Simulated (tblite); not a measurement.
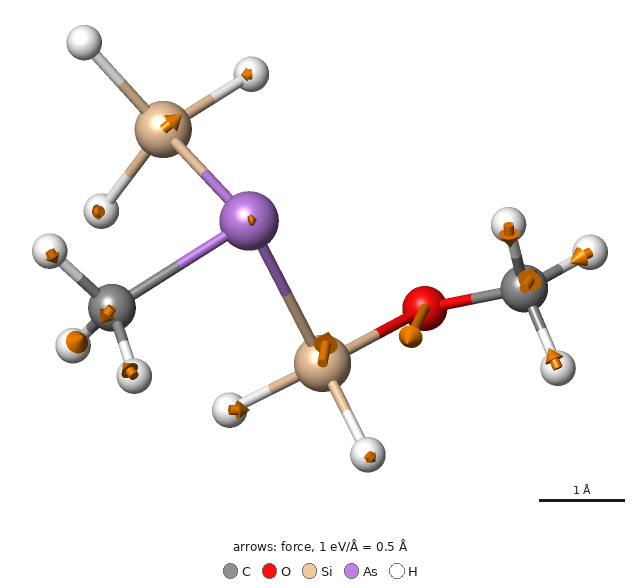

Starting geometry of C$_{2}$H$_{11}$AsOSi$_{2}$ with the computed forces as orange arrows. The picture is a ball-and-stick view, seen at a tilt.

Theory: GFN2-xTB geometry optimisation, gas phase (tblite 0.8.0). 

What follows when this structure is relaxed?

Answer. It isn't relaxed: the largest force vector, on the O atom, is 2.32 eV/Å. The final displacements follow the starting forces only in part (cosine between the two patterns 0.31). The energy falls by 0.408 eV in 81 geometry steps. An H atom moves most after the best rigid fit: 0.47 Å. By element the largest moves are H 0.47 Å, O 0.45 Å, Si 0.19 Å, As 0.14 Å, C 0.07 Å. Among the contacts that change: O–Si 1.725 → 1.629 Å, C–O 1.423 → 1.387 Å, C–H 1.115 → 1.090 Å, H–Si 1.481 → 1.464 Å. Among the angles between lasting bonds that change: C–O–Si 108.1° → 126.2°, As–Si–H 108.6° → 120.3°, O–Si–H 108.5° → 97.5°. Among other motions, groups turn about O–Si by about 25°.

The GFN2-xTB geometry optimisation behind this (17 atoms in its input) needed 1.1 s of wall time on one thread of Arm Neoverse N1, with a peak memory of 0.18 GiB. The host was shared with other jobs, which can slow a run.
